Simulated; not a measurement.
Run report: SiC3, Wannier-function calculation

SiC3 (R3m, 4 atoms in the cell), computed with maximally localised Wannier functions of PBE bands, plane waves, PAW, no spin polarisation.

The structure was built on a prototype by a generator. The geometry comes from this level: r2SCAN. It belongs to a series of runs on one base structure; here: anion p. Figures and captions count atoms from 1; the log counts them from 0 in places.

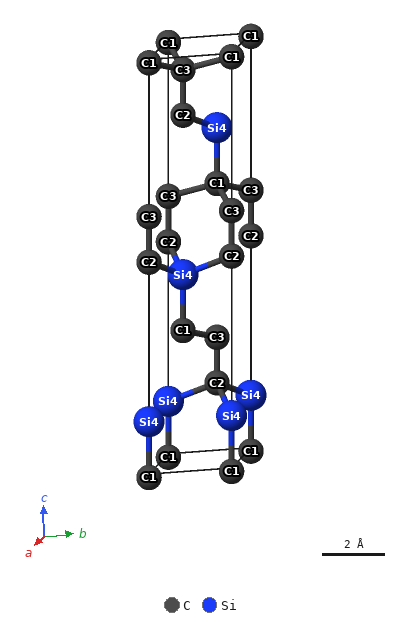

*The input geometry (ball-and-stick view of the cell 3 times as large as that of the calculation, set on its symmetry axes, seen slightly off an axis; atoms are numbered from 1 in the order of the input). An atom can appear more than once, as a periodic image.*

Results in brief

```json
{"quantity": "outcome", "value": "converged"}
{"quantity": "space group (tolerance 0.01 Å)", "value": "R3m (160)"}
{"quantity": "electrons treated", "value": "16"}
{"quantity": "free energy", "value": "−1386.5559 eV"}
{"quantity": "total spread of the Wannier functions", "value": "19.315 Å²"}
{"quantity": "Fermi energy", "value": "11.277 eV"}
{"quantity": "gap on the k-point mesh", "value": "1.59 eV"}
{"quantity": "hardware", "value": "4 threads of Arm Neoverse V2, 24 GiB of memory available, shared host"}
{"quantity": "wall time", "value": "3.6 s (CPU time 12 s)"}
{"quantity": "peak memory", "value": "0.38 GiB"}
```

Input
```yaml
crystal:
  lattice:
    - [1.4154339595, 0.8172011775, 4.6700734293]
    - [-1.4154339595, 0.8172011775, 4.6700734293]
    - [0.0, -1.6344023551, 4.6700734293]
  atoms:
    - { symbol: C, position: [1.0082378924, 0.0082378924, 0.0082378924] }
    - { symbol: C, position: [0.4889604674, 0.4889604674, 0.4889604674] }
    - { symbol: C, position: [0.3791724033, 0.3791724033, 0.3791724033] }
    - { symbol: Si, position: [0.8736292368, 0.8736292368, 0.8736292368] }
kpoints:
  mp_grid: { grid: [8, 8, 8] }
  band_path:
    path:
      - [[0.0, 0.0, 0.0], [-0.5, -0.5, -0.5], [-0.5, -0.187080252071, -0.812919747929]]
      - [[-0.187080252071, 0.187080252071, -0.5], [-1.713880183522e-16, -3.003003250934e-17, -0.5], [0.0, 0.0, 0.0], [-2.125553743641e-16, 0.3435401260355, -0.3435401260355]]
      - [[-0.3435401260355, -2.85416510856e-17, -0.6564598739645], [-0.5, 2.689872697537e-17, -0.5], [0.0, 0.0, 0.0]]
    npoints: 10
hamiltonian:
  xc: pbe
scf:
  occupations: { method: fixed }
  n_extra_bands: 6
output:
  forces: false
  stress: false
  eigenvalues: true
  wannier:
    kmesh: [8, 8, 8]
    projections: [{ species: C, l: p, shell: 2 }]
    minimise: true
    write_hr: true
    conv_tol: 1.0e-08
    max_iter: 3000
  write_density: true
  write_potential: true
  elf: true
  volumetric_format: npy
```

File wannier.win
```
! dft wannier90 interface
! projections by site (counted from 0) and shell: 0 2P, 1 2P, 2 2P
! states of the run's bands (counted from 1): combinations of 1-15
! their least projectability: 0.4353
num_bands = 9
num_wann  = 9
num_iter  = 2000
conv_tol = 1e-8
conv_window = 5
guiding_centres = true
write_hr = true

begin unit_cell_cart
Ang
       1.4154339594964234       0.8172011775187316        4.670073429302917
      -1.4154339594964234       0.8172011775187316        4.670073429302917
                      0.0      -1.6344023550874636        4.670073429294168
end unit_cell_cart

begin atoms_frac
C               1.0082378924             0.0082378924             0.0082378924
C               0.4889604674             0.4889604674             0.4889604674
C               0.3791724033             0.3791724033             0.3791724033
Si              0.8736292368             0.8736292368             0.8736292368
end atoms_frac

mp_grid = 8 8 8
```

Launch command:
```bash
dft run input.yaml --threads 4 --pin off --max-ram 3686MiB --backend cpu --events-out ev --progress --plain --runs-dir out
```

Log
```
basis.fft_grid_basis auto: the FFT boxes are laid along the combinations [[1, -1, 0], [0, 1, 0], [0, -1, 1]] of the cell's own vectors, 2.831, 4.948 and 2.831 Å long. The dense box has 20×36×20 points. Along the cell's own vectors, as sized, it would have 36×36×36, 3.24 times as many. Of the 6 symmetry operations that the crystal satisfies within crystal.symmetry.tolerance (time reversal apart; of a slab, those that keep its plane) the dense box along the cell's own vectors carries 6, and the one as laid loses 4 of those. basis.fft_grid_basis: typed keeps the cell's own vectors: state it where this run's energies or levels are differenced outside the engine with another run's, or held beside a run that keeps those vectors. Those combinations have planes normal to reciprocal vector 3, as the cell's own vectors have. Each planar average written beside output.write_density, output.write_potential has a row for each plane of the box: 20. The volumetric files lie along those combinations, not along the cell's own vectors: a cube or XSF file states them, and fields.json those of NumPy files.
scf.n_extra_bands = 6 over 8 filled bands (N_el = 16.0): the run solves 14 bands
Engine: dft, aarch64-unknown-linux-gnu
Pseudopotentials: kind: paw
Pseudopotential: C, paw, valence charge 4, recommended cutoff 420 eV (normal), C.paw
Pseudopotential: Si, paw, valence charge 4, recommended cutoff 420 eV (normal), Si.paw
Functional definition: PBE
  parameter kappa = 0.804
  parameter beta = 0.06672455060314922
  exchange = pbe_x(kappa = kappa, mu = beta*pi^2/3)
  correlation = pbe_c(beta = beta)
Crystal: 4 atoms, lattice volume = 32.411 Å³
Basis set: ecut = 420 eV, 663 PW (Γ), FFT grids on a1−a2, a2, −a2+a3
Bands: 14, of which v1, the nominal top of the filled ones, is band 8 counted from 1 (7 counted from 0)
Symmetry: 6 space group operations
Space group: R3m (ITA 160), of the structure as read, at distance tolerance 3.2e-5 Å
k-points: 65 of 512 (time reversal used)
Non-local potential: C, projectors of the file, l = 0: 2, l = 1: 2, l = 2: 1
Non-local potential: Si, projectors of the file, l = 0: 2, l = 1: 2, l = 2: 2
PAW form: soft (Blöchl's): semilocal exchange-correlation on the pseudo side does not see the compensation charge
PAW one-centre angular grid: C, 110 points (default); XC on 64 Gauss nodes
PAW one-centre angular grid: Si, 110 points (default); XC on 64 Gauss nodes
Initial density: superposition of atomic densities (neutral atoms: chi_scale 0, normalization atom), corrected by the library's trained network
Initial wavefunctions: pseudopotential atomic-orbital guess
Functional: x = pbe(κ = 0.804, μ = 0.2195149727645171), c = pbe(β = 0.06672455060314922)
SCF iter   1: F=—  HF=-1386.565415 eV  |F-HF|=—  |Δ(HF+E_count)|=         —  Δρ=7.55e-3  dr2=3.69e-2  ethr=1.77e-3  ⟨swp⟩=5.3  Hψ=4795  notcnv=0  defer=238
preconditioner: auto → none  [insulator: Δε(μ)=1.667 eV  Ē_g=14.440 eV  n_scr=2 (ndim 8)  ℏωp=26.1 eV  f_vac=0.000  ε∞_Penn≈4.3]
SCF iter   2: F=—  HF=-1386.560005 eV  |F-HF|=—  |Δ(HF+E_count)|=   5.41e-3  Δρ=6.20e-3  dr2=1.77e-2  ethr=2.31e-4  ⟨swp⟩=2.5  Hψ=1779  notcnv=0  defer=254
SCF iter   3: F=—  HF=-1386.555869 eV  |F-HF|=—  |Δ(HF+E_count)|=   4.14e-3  Δρ=1.92e-3  dr2=6.39e-4  ethr=1.10e-4  ⟨swp⟩=2.1  Hψ=1249  notcnv=0  defer=254
SCF iter   4: F=—  HF=-1386.555914 eV  |F-HF|=—  |Δ(HF+E_count)|=   4.48e-5  Δρ=5.05e-4  dr2=6.75e-5  ethr=3.99e-6  ⟨swp⟩=2.4  Hψ=1392  notcnv=0  defer=255
SCF iter   5: F=—  HF=-1386.555906 eV  |F-HF|=—  |Δ(HF+E_count)|=   7.33e-6  Δρ=1.29e-4  dr2=2.25e-6  ethr=4.22e-7  ⟨swp⟩=2.5  Hψ=1367  notcnv=0  defer=91
SCF iter   6: F=—  HF=-1386.555908 eV  |F-HF|=—  |Δ(HF+E_count)|=   2.14e-6  Δρ=2.73e-5  dr2=1.41e-7  ethr=1.40e-8  ⟨swp⟩=2.3  Hψ=1302  notcnv=0  defer=91
SCF iter   7: F=-1386.555908 eV  HF=-1386.555908 eV  |F-HF|=2.69e-9  |Δ(HF+E_count)|=   9.73e-8  Δρ=4.97e-6  dr2=5.23e-9  ethr=6.25e-10  ⟨swp⟩=6.8  Hψ=3755  notcnv=0
SCF 1 converged in 7 iterations: F = -1386.555908 eV  dr2 = 5.23e-9
  greatest PAW one-centre occupation: 0.659 electrons in one spin orbital (limit 2), on the C atom at site 1 (counted from 0), in its partial waves of l = 0
```

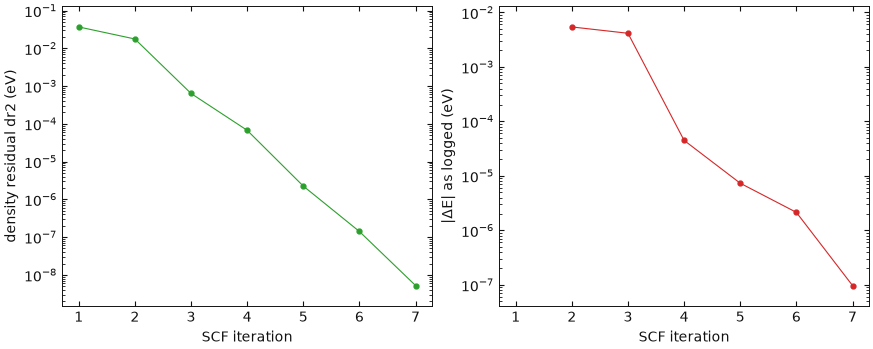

*Convergence of the self-consistent field: density residual dr2 and size of the energy change against the SCF iteration.*

The residual falls at every step.

```
NSCF: frozen V_eff on 73 k-points
NSCF: frozen V_eff on 67 k-points
the Wannier pass solved 67 of the 512 points of its mesh, and has the states at the others by symmetry: states obtained by the crystal's operations at points that were solved too leave a residual of 1.72e-13 eV (read by the count's bands and the next), within 5.56e-6 eV
NSCF: frozen V_eff on 67 k-points
the Wannier pass solved 67 of the 512 points of its mesh, and has the states at the others by symmetry: states obtained by the crystal's operations at points that were solved too leave a residual of 1.68e-13 eV (read by the count's bands and the next), within 5.56e-6 eV
SCF converged after 7 iterations
Free energy (F): -1386.555908 eV
Harris-Foulkes:  -1386.555908 eV  (|F-HF|=2.69e-9)
Internal energy: -1386.555908 eV  (E = F + TS)
E sigma→0 (E₀):  -1386.555908 eV
Fermi energy:    11.277467 eV
--- Per-component energies (eV) ---
  E_band       = 57.321655
  E_kinetic    = 314.583928
  E_local      = -255.380692  (includes V_loc(G=0)·N_el)
  E_nonlocal   = 106.077210
  E_hartree    = 71.214579
  E_xc         = -201.663723
  E_vxc        = -228.557787  (∫ρ·V_xc dr)
  E_paw        = -810.118709  (= ΣΔE_a)
  E_vpaw       = -21.830231  (= ΣTr[D̂ρ^β])
  E_aug_tail   = 0.000028  (compensation charges beyond the density's cutoff)
  E_ewald      = -611.268529
  E_smearing   = -0.000000  (= −TS)
  E_closure    = -0.000000  (closes the sum)
  Σ components = -1386.555908   (vs F -1386.555908, Δ=0.00e0)
--- Band table (eV; the first three rows and the last of 65) ---
  k-point 0: bands = ["-7.2059", "-2.4884", "-0.0353", "8.4353", "8.4353", "10.2938", "11.2775", "11.2775", "15.1246", "15.9823", "15.9823", "16.1742", "19.5343", "19.8890"]
  k-point 1: bands = ["-6.8926", "-2.2723", "0.3038", "7.0083", "8.0239", "9.7031", "10.2002", "10.7547", "15.5108", "16.1643", "16.7830", "16.8435", "18.9618", "20.6043"]
  k-point 2: bands = ["-5.9717", "-1.6463", "1.1689", "4.4696", "7.2170", "7.2468", "9.0798", "9.8124", "15.0480", "16.0212", "18.3629", "18.3913", "18.9632", "21.3389"]
  k-point 64: bands = ["-6.4536", "-4.8747", "4.1536", "6.3021", "8.5214", "8.5214", "10.9258", "10.9258", "15.2024", "16.5711", "16.5711", "16.8353", "20.4188", "20.5018"]
Wannier search: line search 1 of at most 3000: gauge-dependent spread (as the search counts it) 3.7847690 Å², largest recent change 1.2e0 Å² and fall left 2.1e-2 Å² against conv_tol 1.0e-8 Å², 0 stops escaped
WARN: [file] a band of the set crosses the run's gap, since the projections lie in filled bands at some points and in empty ones at others. For the bands on one side, type output.wannier.disentanglement.window
WARN: [file] 134 periodic images of 134 elements of H(R) lie 4.88e-4 to 1.95e-3 Å beyond their element's nearest image, near the 9.77e-4 Å window within which an element is shared among its images; whether they share it moves the interpolated H(k) by 1.7e-1 eV (Frobenius norm, root mean square over the Brillouin zone); at the model's own mesh points H(k) does not change
```

File rho_z.tsv
```
# z_ang	rho[e/angstrom^3]
# format = dft-planar-average/11
# lattice	1.415433959	0.817201178	4.670073429
# lattice	-1.415433959	0.817201178	4.670073429
# lattice	0.000000000	-1.634402355	4.670073429
# sites	4
# site	6	1.415433959	0.817201178	4.785488117
# site	6	0.000000000	-0.000000000	6.850443860
# site	6	0.000000000	-0.000000000	5.312288897
# site	14	0.000000000	-0.000000000	12.239738058
0.000000	4.422615e-1
0.247391	4.650022e-1
0.494781	4.873689e-1
0.742172	5.077644e-1
0.989563	5.267578e-1
1.236953	5.451132e-1
1.484344	5.617329e-1
1.731735	5.736082e-1
1.979125	5.779185e-1
2.226516	5.741989e-1
2.473907	5.633455e-1
2.721297	5.448356e-1
2.968688	5.173414e-1
3.216079	4.827651e-1
3.463469	4.477227e-1
3.710860	4.199806e-1
3.958251	4.042565e-1
4.205641	4.009987e-1
4.453032	4.078771e-1
4.700423	4.223159e-1
```

File v_z.tsv
```
# z_ang	v_es[eV]	v_tot[eV]
# format = dft-planar-average/11
# xc	pbe
# density_cutoff_ev	1680
# datasets	C=:simpson_from_first_knot:soft	Si=:simpson_from_first_knot:soft
# lattice	1.415433959	0.817201178	4.670073429
# lattice	-1.415433959	0.817201178	4.670073429
# lattice	0.000000000	-1.634402355	4.670073429
# sites	4
# site	6	1.415433959	0.817201178	4.785488117
# site	6	0.000000000	-0.000000000	6.850443860
# site	6	0.000000000	-0.000000000	5.312288897
# site	14	0.000000000	-0.000000000	12.239738058
0.000000	-7.426479e-1	-1.273761e1
0.247391	4.086522e-1	-1.156154e1
0.494781	2.053704e0	-9.924240e0
0.742172	3.575964e0	-8.501004e0
0.989563	4.434212e0	-7.769876e0
1.236953	4.315827e0	-7.969405e0
1.484344	3.322941e0	-8.995699e0
1.731735	2.046082e0	-1.025659e1
1.979125	1.105534e0	-1.114238e1
2.226516	8.352137e-1	-1.132411e1
2.473907	1.308181e0	-1.073800e1
2.721297	2.265520e0	-9.651705e0
2.968688	3.203688e0	-8.580178e0
3.216079	3.723397e0	-8.002791e0
3.463469	3.691651e0	-8.077588e0
3.710860	3.065751e0	-8.773505e0
3.958251	1.848907e0	-1.004613e1
4.205641	4.624407e-1	-1.147626e1
4.453032	-6.191538e-1	-1.259494e1
4.700423	-1.087036e0	-1.308495e1
```

File wannier.spreads.toml
```
omega_i_ang2 = 15.997575166907637
omega_d_ang2 = 0.12430317151759628
omega_od_ang2 = 3.193274334907165
omega_total_ang2 = 19.3151526733324
least_projectability = 0.43531167691760436
b_vectors_match_mmn = true
n_iter = 64
converged = true
rejected_fitted_steps = 2

[[wannier]]
r = [-0.0038524811568022913, -0.0020579395639267286, 5.871582908777219]
spread = 1.4893409097191252

[[wannier]]
r = [1.3928026597670535, 0.8048532283439507, 4.275455608939848]
spread = 1.6048854913230706

[[wannier]]
r = [0.34690828620074843, -0.20418080919612225, 7.078162641375888]
spread = 1.6993231185597821

[[wannier]]
r = [-0.0035015831071200892, 0.40284773925201217, 7.078262795267122]
spread = 1.700237067786226

[[wannier]]
r = [-0.35645069249957095, -0.205638433912601, 7.081037623270212]
spread = 1.7241297063063001

[[wannier]]
r = [0.18161984354005203, 0.10784153870964726, 5.268893516969967]
spread = 2.6011775306662486

[[wannier]]
r = [-0.1530898769859683, -0.09273492440453947, 5.267419199084411]
spread = 2.7534880880060157

[[wannier]]
r = [1.5244581558139711, 0.671253812869403, 4.697467378297458]
spread = 2.86648036819674

[[wannier]]
r = [1.3391009313742746, 0.9810378907941241, 4.69732453444753]
spread = 2.876090392763775

[[curvature_check]]
after_line_search = 15
omega_tilde_before_ang2 = 3.484510069035134
krylov_steps = 41
lowest_ritz_value_ang2 = -0.6336032158339089
residual_ang2 = 2.0521929432883032e-17
settled = true
first_negative_step = 3
curvature_along_ang2 = -0.6293119845833237
angle_rad = 0.6687394172977834
omega_tilde_after_ang2 = 3.3544240120081192
outcome = "escaped"

[[curvature_check]]
after_line_search = 64
omega_tilde_before_ang2 = 3.3175775064247612
krylov_steps = 34
lowest_ritz_value_ang2 = 0.0013107809702550923
residual_ang2 = 1.199243983381833e-11
settled = true
outcome = "no-negative-curvature"
```

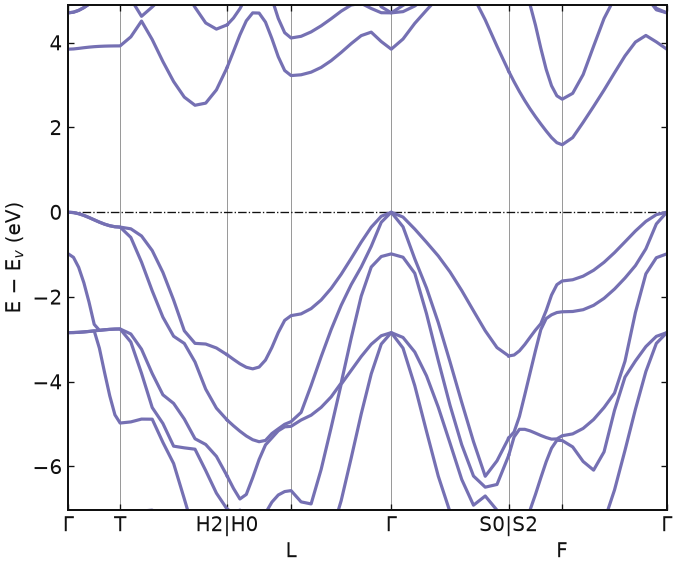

*Band structure along Γ–T–H2|H0–L–Γ–S0|S2–F–Γ, with energies from the valence-band top.*

There is a gap of 1.59 eV on this path, indirect, from Γ to F.

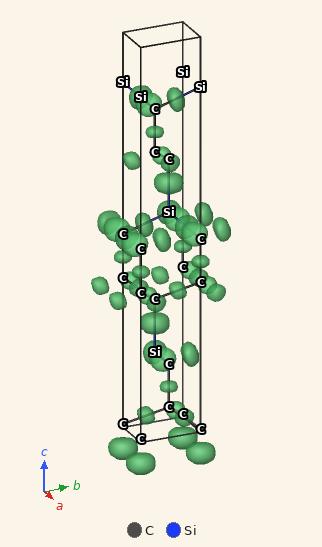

*Isosurface of the ELF at 0.85 (green), seen slightly off an axis. Core shells and regions of very low density are left out. Sticks mark near contacts. The outline is the cell set on symmetry axes.*

Profiles from the grid: C–C (1.54 Å): the ELF peaks at about 0.90 between the atoms (localised, shared-pair bonding). In a PAW calculation such maps are meaningful between the atoms, not at the nuclei.

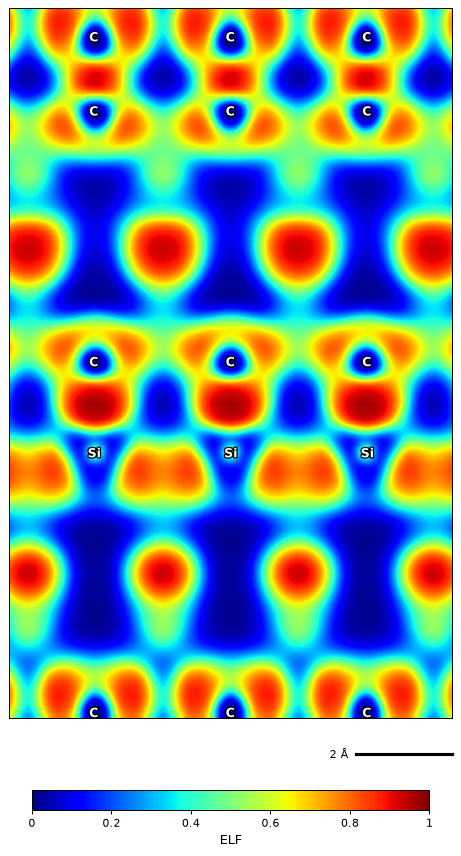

*ELF on the (100) plane of the conventional cell.*

Atoms in the plane: C and Si. Si–C (1.89 Å): the ELF peaks at about 0.95 between the atoms, as expected for localised, shared-pair bonding.
